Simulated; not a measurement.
**K$_{8}$SnTa$_{7}$O$_{24}$: a changed input and its effect**

System: K$_{8}$SnTa$_{7}$O$_{24}$ (defect cell, 40 atoms in the cell).
Method of run A: DFT, r2SCAN, PAW, plane waves.

Text and figures count atoms from 1; the logs count them from 0 in places.

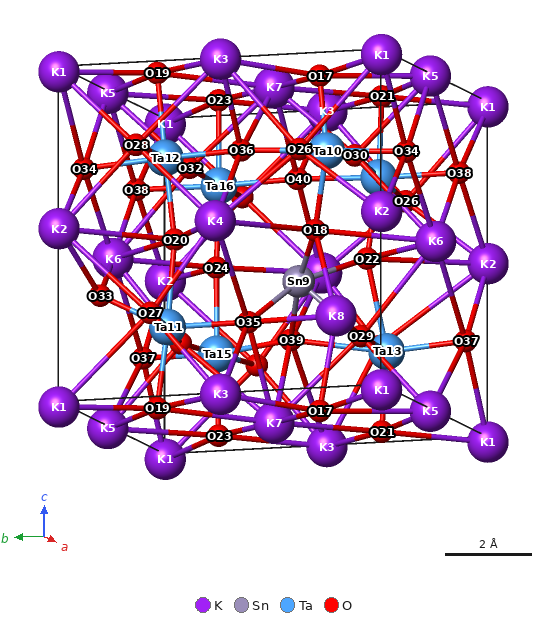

**Figure 1.** The structure as given in the input (ball-and-stick view of the cell of the calculation, seen at an oblique angle; atoms are numbered from 1 in the order of the input). An atom can appear more than once, as a periodic image.

## Input file, run A
```yaml
crystal:
  lattice:
    - [7.970878, 0.000000, 0.000000]
    - [0.000000, 7.970878, 0.000000]
    - [0.000000, 0.000000, 7.970878]
  atoms:
    - { symbol: K, position: [0.000071, 0.997534, 0.983208] }
    - { symbol: K, position: [0.985348, 0.992298, 0.512791] }
    - { symbol: K, position: [0.002095, 0.497114, 0.995727] }
    - { symbol: K, position: [0.995739, 0.511516, 0.513429] }
    - { symbol: K, position: [0.491862, 0.008342, 0.996445] }
    - { symbol: K, position: [0.504152, 0.996155, 0.504453] }
    - { symbol: K, position: [0.493898, 0.493518, 0.988080] }
    - { symbol: K, position: [0.221066, 0.211547, 0.249600], spin: 0.125 }
    - { symbol: Sn, position: [0.499499, 0.419060, 0.406084], spin: 0.125 }
    - { symbol: Ta, position: [0.238901, 0.246737, 0.746544] }
    - { symbol: Ta, position: [0.240541, 0.740115, 0.245844] }
    - { symbol: Ta, position: [0.248352, 0.749798, 0.752548] }
    - { symbol: Ta, position: [0.765051, 0.233755, 0.229068] }
    - { symbol: Ta, position: [0.738707, 0.249479, 0.744510] }
    - { symbol: Ta, position: [0.740010, 0.752292, 0.244511] }
    - { symbol: Ta, position: [0.744444, 0.746586, 0.746588] }
    - { symbol: O, position: [0.239812, 0.268606, 0.971396], spin: 0.125 }
    - { symbol: O, position: [0.318454, 0.308348, 0.524915], spin: 0.125 }
    - { symbol: O, position: [0.247014, 0.774086, 0.006592] }
    - { symbol: O, position: [0.258974, 0.724585, 0.509055] }
    - { symbol: O, position: [0.777221, 0.253119, 0.992804] }
    - { symbol: O, position: [0.706075, 0.274956, 0.499018] }
    - { symbol: O, position: [0.756801, 0.752321, 0.003244] }
    - { symbol: O, position: [0.747072, 0.755590, 0.503252] }
    - { symbol: O, position: [0.964585, 0.324181, 0.280211], spin: 0.125 }
    - { symbol: O, position: [0.997195, 0.251276, 0.714060] }
    - { symbol: O, position: [0.000009, 0.713853, 0.249754] }
    - { symbol: O, position: [0.999592, 0.758425, 0.753162] }
    - { symbol: O, position: [0.521331, 0.233057, 0.236827], spin: 0.125 }
    - { symbol: O, position: [0.506442, 0.247278, 0.774190] }
    - { symbol: O, position: [0.507749, 0.787348, 0.241827] }
    - { symbol: O, position: [0.500639, 0.757652, 0.762835] }
    - { symbol: O, position: [0.239757, 0.948641, 0.350427], spin: 0.125 }
    - { symbol: O, position: [0.249117, 0.002851, 0.733417] }
    - { symbol: O, position: [0.319074, 0.516361, 0.261554], spin: 0.125 }
    - { symbol: O, position: [0.243405, 0.512993, 0.762225] }
    - { symbol: O, position: [0.793684, 0.998581, 0.252467] }
    - { symbol: O, position: [0.751064, 0.005342, 0.748711] }
    - { symbol: O, position: [0.695721, 0.508486, 0.266548] }
    - { symbol: O, position: [0.750121, 0.504916, 0.755532] }
  symmetry: { detect: false }
kpoints:
  mp_grid: { grid: [1, 1, 1], shift: [0.25, 0.25, 0.25] }
hamiltonian:
  xc: r2scan
magnetization:
  spin_polarized: true
scf:
  occupations: { method: fermi_dirac, width: 0.01 }
output:
  forces: true
  eigenvalues: true
  populations: true
  eigenstates: { kpoints: [[0.25, 0.25, 0.25]], e_range: [-6.0, 6.0], localisation: true }
  write_density: true
  write_potential: true
  elf: true
  volumetric_format: npy
```

Command:
```bash
dft run in.yaml --threads 4 --pin off --max-ram 42750MiB --runs-dir r --events-out ev --progress --plain
```

Hardware: 4 threads of AMD EPYC, 45 GiB of memory available, shared host.

## Output, shortened to warnings, some set-up lines, iterations and results (run A)
```
Basis set: ecut = 500 eV, 12965 PW (Γ), exchange–correlation on 240×240×240 points (64 copies of the dense FFT grid, shifted against one another)
Symmetry: 1 space group operations
k-points: 1
Initial density: superposition of atomic densities (chi_scale 0.1, normalization cell, long waves kept (reshape's long-wave potential 0.32 eV rms))
[...]
SCF iter   1: F=—  HF=-101666.645591 eV  |F-HF|=—  |Δ(HF+E_count)|=         —  Δρ=3.51e-2 (↑3.29e-2 ↓3.51e-2)  dr2=3.50e1  dr2_τ=7.32e-1  dr2_m=2.68e-1  M=1.000 μB ∫|m|=1.119 …
SCF iter   2: F=—  HF=-101667.331429 eV  |F-HF|=—  |Δ(HF+E_count)|=   6.86e-1  Δρ=2.39e-2 (↑2.26e-2 ↓2.39e-2)  dr2=1.56e1  dr2_τ=1.18e-1  dr2_m=6.41e-2  M=1.000 μB ∫|m|=1.196 …
SCF iter   3: F=—  HF=-101673.140554 eV  |F-HF|=—  |Δ(HF+E_count)|=    5.81e0  Δρ=1.33e-2 (↑1.33e-2 ↓1.29e-2)  dr2=4.44e0  dr2_τ=3.84e-2  dr2_m=1.03e-2  M=1.000 μB ∫|m|=1.250 …
SCF iter   4: F=—  HF=-101675.849286 eV  |F-HF|=—  |Δ(HF+E_count)|=    2.71e0  Δρ=6.10e-3 (↑5.97e-3 ↓6.10e-3)  dr2=1.03e0  dr2_τ=9.35e-3  dr2_m=1.74e-3  M=1.000 μB ∫|m|=1.238 …
SCF iter   5: F=—  HF=-101675.849883 eV  |F-HF|=—  |Δ(HF+E_count)|=   5.97e-4  Δρ=3.80e-3 (↑3.77e-3 ↓3.80e-3)  dr2=2.78e-1  dr2_τ=3.88e-3  dr2_m=8.36e-4  M=1.000 μB …
[... 9 lines ...]
SCF iter  15: F=—  HF=-101675.908284 eV  |F-HF|=—  |Δ(HF+E_count)|=   2.29e-8  Δρ=3.91e-6 (↑2.63e-6 ↓3.91e-6)  dr2=9.93e-8  dr2_τ=2.96e-9  dr2_m=6.67e-9  M=1.000 μB …
SCF iter  16: F=—  HF=-101675.908284 eV  |F-HF|=—  |Δ(HF+E_count)|=   1.15e-7  Δρ=2.81e-6 (↑1.83e-6 ↓2.81e-6)  dr2=6.23e-8  dr2_τ=1.26e-9  dr2_m=2.74e-9  M=1.000 μB …
SCF iter  17: F=—  HF=-101675.908284 eV  |F-HF|=—  |Δ(HF+E_count)|=   9.13e-8  Δρ=1.19e-6 (↑9.50e-7 ↓1.19e-6)  dr2=1.63e-8  dr2_τ=2.66e-10  dr2_m=3.70e-10  M=1.000 μB …
SCF iter  18: F=-101675.908284 eV  HF=-101675.908284 eV  |F-HF|=1.46e-10  |Δ(HF+E_count)|=   8.27e-9  Δρ=6.02e-7 (↑5.68e-7 ↓6.02e-7)  dr2=4.32e-9  dr2_τ=9.83e-11  …
SCF 1 converged in 18 iterations: F = -101675.908284 eV  dr2 = 4.32e-9
this state was not tested for a lower state beside it, because the mixer in use, unlike msr1, does not test its closes by its own steps (another_mixer; see scf.mixing.algorithm and scf.lower_state_search)
NSCF: frozen V_eff on 1 k-points
SCF converged after 18 iterations
Magnetization: 1.0000 μB (161.0000 up, 160.0000 down)
Absolute magnetization: 1.2490 μB (∫|ρ↑−ρ↓|, with the PAW one-centre terms)
Spin contamination: 0.0125 ħ² per cell (⟨S²⟩ above its minimum at these occupations)
Per-site moments (μB) at R_I (Å): [(-0.00018642178852511286, 1.0909703240481377), (-0.000933218407271796, 1.002657882102913), (0.0001593659940281325, 1.0871125638505192), (-6.742445925256409e-5, 0.9888897307860149), (-0.0001605226964451754, 1.0740212674968106), (-0.0009296083029641884, …
Free energy (F): -101675.908284 eV
Harris-Foulkes:  -101675.908284 eV  (|F-HF|=1.46e-10)
Internal energy: -101675.908284 eV  (E = F + TS)
E sigma→0 (E₀):  -101675.908284 eV
Fermi energy:    8.783248 eV
--- Per-component energies (eV) ---
  E_band       = -2155.706033
  E_kinetic    = 9058.578894
  E_local      = -18439.863397  (includes V_loc(G=0)·N_el)
  E_nonlocal   = 1317.754666
  E_hartree    = 6798.740968
  E_xc         = -4654.607078
  E_vxc        = -5702.800804  (∫ρ·V_xc dr)
  E_paw        = -73281.547851  (= ΣΔE_a)
  E_vpaw       = -2320.795155  (= ΣTr[D̂ρ^β])
  E_aug_tail   = 0.025632  (compensation charges beyond the density's cutoff)
  E_vtau       = 333.910518  (kinetic-family band-sum trace: ∫τ·v_τ [+ j·A + Jᵃ·Aᵃ] dr)
  E_ewald      = -22468.095413
  E_core_change = -6.894705  (= ΣΔE_core)
  E_smearing   = -0.000000  (= −TS)
  E_closure    = 0.000000  (closes the sum)
  Σ components = -101675.908284   (vs F -101675.908284, Δ=0.00e0)
--- Forces (eV/Å), atoms counted from 1 ---
  atom   1  K      0.04432190     0.04317511     0.04472348
  atom   2  K      0.00011601     0.06846070    -0.01712101
  atom   3  K      0.02801480     0.00740848     0.00876851
  atom   4  K      0.02271775    -0.00919884     0.01320543
  atom   5  K     -0.01116521     0.02761421     0.02156092
  atom   6  K      0.03028516     0.03795948     0.02140241
  atom   7  K     -0.01230592     0.00656894     0.00807335
  atom   8  K     -0.03151277    -0.03710278    -0.04866886
  atom   9  Sn    -0.08512621    -0.16877867    -0.11257850
  atom  10  Ta    -0.00148845     0.09404133     0.35757543
  atom  11  Ta     0.00355785    -0.30975449    -0.17927134
  atom  12  Ta    -0.02233190    -0.22963919     0.23129710
  atom  13  Ta     0.18522410     0.06664763     0.00547990
  atom  14  Ta    -0.11791568    -0.02191014     0.01438226
[...]
```

The input of run B differs as follows (lines with − go, lines with + come):
```diff
-  xc: r2scan
+  xc: hse06
-  write_density: true
-  write_potential: true
-  elf: true
-  volumetric_format: npy
```

Predict how the results change.

The total energies belong to different methods, so their difference says nothing on which is more stable or more accurate. The largest force goes from 0.370 to 0.783 eV/Å. The functional changes from r2SCAN to HSE06. The default cutoff goes from 500 to 420 eV with the change. The plane waves at Γ go from 12965 to 9843. On the same kind of shared host run B took about 0.34 times as long.

## Output, shortened to warnings, some set-up lines, iterations and results (run B)
```
Basis set: ecut = 420 eV, 9843 PW (Γ), exchange–correlation on 108×108×108 points (8 copies of the dense FFT grid, shifted against one another)
Symmetry: 1 space group operations
k-points: 1
Initial density: superposition of atomic densities (chi_scale 0.1, normalization cell, long waves kept (reshape's long-wave potential 0.32 eV rms))
[...]
SCF iter   1: F=—  HF=-101515.241234 eV  |F-HF|=—  |Δ(HF+E_count)|=         —  Δρ=3.84e-2 (↑3.21e-2 ↓3.84e-2)  dr2=4.10e1  dr2_m=2.79e-1  M=0.615 μB ∫|m|=0.742 μB  β_m=0.30  …
SCF iter   2: F=—  HF=-101505.929051 eV  |F-HF|=—  |Δ(HF+E_count)|=    9.31e0  Δρ=2.91e-2 (↑2.41e-2 ↓2.91e-2)  dr2=1.12e1  dr2_m=3.35e-1  M=0.999 μB ∫|m|=1.099 μB  β_m=0.30  …
SCF iter   3: F=—  HF=-101504.544952 eV  |F-HF|=—  |Δ(HF+E_count)|=    1.38e0  Δρ=1.99e-2 (↑1.38e-2 ↓1.99e-2)  dr2=4.29e0  dr2_m=2.69e-1  M=1.000 μB ∫|m|=1.114 μB  β_m=0.30  …
SCF iter   4: F=—  HF=-101504.165502 eV  |F-HF|=—  |Δ(HF+E_count)|=   3.79e-1  Δρ=1.12e-2 (↑7.77e-3 ↓1.12e-2)  dr2=9.38e-1  dr2_m=1.34e-1  M=1.000 μB ∫|m|=1.111 μB  β_m=0.30  …
SCF iter   5: F=—  HF=-101504.244733 eV  |F-HF|=—  |Δ(HF+E_count)|=   7.92e-2  Δρ=6.31e-3 (↑5.64e-3 ↓6.31e-3)  dr2=3.94e-1  dr2_m=5.65e-2  M=1.000 μB ∫|m|=1.123 μB  β_m=0.30  …
[... 23 lines ...]
SCF iter   8: F=—  HF=-101515.196912 eV  |F-HF|=—  |Δ(HF+E_count)|=   3.18e-8  Δρ=1.69e-6 (↑1.21e-6 ↓1.69e-6)  dr2=2.75e-8  dr2_m=3.06e-9  M=1.000 μB ∫|m|=1.265 μB  β_m=0.60  …
SCF iter   9: F=—  HF=-101515.196912 eV  |F-HF|=—  |Δ(HF+E_count)|=   5.49e-9  Δρ=4.60e-7 (↑4.49e-7 ↓4.60e-7)  dr2=2.68e-9  dr2_m=5.01e-10  M=1.000 μB ∫|m|=1.265 μB  β_m=0.56 …
SCF iter  10: F=—  HF=-101515.196912 eV  |F-HF|=—  |Δ(HF+E_count)|=  3.20e-10  Δρ=2.88e-7 (↑1.95e-7 ↓2.88e-7)  dr2=4.78e-10  dr2_m=1.95e-10  M=1.000 μB ∫|m|=1.265 μB  …
SCF iter  11: F=-101515.196912 eV  HF=-101515.196912 eV  |F-HF|=5.82e-11  |Δ(HF+E_count)|=  5.82e-11  Δρ=1.28e-7 (↑1.01e-7 ↓1.28e-7)  dr2=1.03e-10  dr2_m=4.08e-11  M=1.000 μB …
SCF 3 converged in 11 iterations: F = -101515.196912 eV  dr2 = 1.03e-10
  Residual-converged pass: ⟨swp⟩=3.0  Hψ=869  notcnv=0  max |occ|·‖R‖ = 1.9e-7 eV (tolerance 2.7e-7 eV)  dr2=1.12e-10  dr2_m=4.74e-11  dr2_onsite=1.25e-11  max |Δocc| = 0.0e0
hybrid outer 2: dexx = +1.116e-5 eV, tail = 3.26e-8 eV, Δε = 6.05e-3 eV (about 8.37e-5 eV left of the loop's levels), ΔF = 1.01e-2 eV/Å (tail 6.22e-4)
NSCF: frozen V_eff on 1 k-points
this state was not tested for a lower state beside it, because the functional holds exact exchange (a hybrid, or Hartree-Fock), whose exchange loop this test does not read (fock_operator); the stability check (scf.self_checks: high) cannot read this state: a pseudopotential is PAW: the check reads …
hybrid SCF converged: 2 outer / 18 inner (+13 warm-up), last move |dexx| = 1.12e-5 eV, tail = 3.26e-8 eV
Magnetization: 1.0000 μB (161.0000 up, 160.0000 down)
Absolute magnetization: 1.2668 μB (∫|ρ↑−ρ↓|, with the PAW one-centre terms)
Spin contamination: 0.0165 ħ² per cell (⟨S²⟩ above its minimum at these occupations)
Per-site moments (μB) at R_I (Å): [(-0.00021055169235668976, 1.0909703240481377), (-0.0009563311712611477, 1.002657882102913), (5.3515850372333177e-5, 1.0871125638505192), (-4.9599141363877405e-6, 0.9888897307860149), (-0.0001721070307743774, 1.0740212674968106), (-0.000981862200345887, …
Free energy (F): -101515.196912 eV
Harris-Foulkes:  -101515.196912 eV  (|F-HF|=5.82e-11)
Internal energy: -101515.196912 eV  (E = F + TS)
E sigma→0 (E₀):  -101515.196912 eV
Fermi energy:    8.664279 eV
--- Per-component energies (eV) ---
  E_band       = -2511.242294
  E_kinetic    = 9039.830904
  E_local      = -18382.919489  (includes V_loc(G=0)·N_el)
  E_nonlocal   = 1317.402535
  E_hartree    = 6771.120105
  E_xc         = -3813.725039
  E_vxc        = -4067.359190  (∫ρ·V_xc dr)
  E_exx        = -952.203354  (= α·E_x^exact, valence–valence)
  E_paw        = -73001.685745  (= ΣΔE_a)
  E_vpaw       = -2056.090915  (= ΣTr[D̂ρ^β])
  E_aug_tail   = 0.059468  (compensation charges beyond the density's cutoff)
  E_ewald      = -22468.095413
  E_core_change = -24.980884  (= ΣΔE_core)
  E_smearing   = -0.000000  (= −TS)
  E_closure    = -0.000000  (closes the sum)
  Σ components = -101515.196912   (vs F -101515.196912, Δ=0.00e0)
--- Forces (eV/Å), atoms counted from 1 ---
  atom   1  K      0.04584216     0.04663097     0.01171321
  atom   2  K     -0.01477095     0.07438247     0.00564700
  atom   3  K      0.05576742    -0.02196518    -0.00740371
  atom   4  K      0.03139641    -0.04392025     0.00303793
  atom   5  K     -0.02322867     0.04382067     0.00269782
[...]
```

## The two runs side by side

| quantity | run A | run B |
| --- | --- | --- |
| outcome | converged | converged |
| free energy per atom (eV) | −2541.8977 | −2537.8799 |
| largest force (eV/Å) | 0.370 | 0.783 |
| SCF iterations | 18 | – |
| irreducible k-points | 1 | 1 |
| plane waves at Γ | 12965 | 9843 |
| wall time (shared host) | 58 s | 20 s |

For both runs: Warnings: no lower state was ruled out. Spin–orbit coupling is left out, which matters for Ta. The k-point mesh may be coarse for a cell of this size, so the results may not be converged.
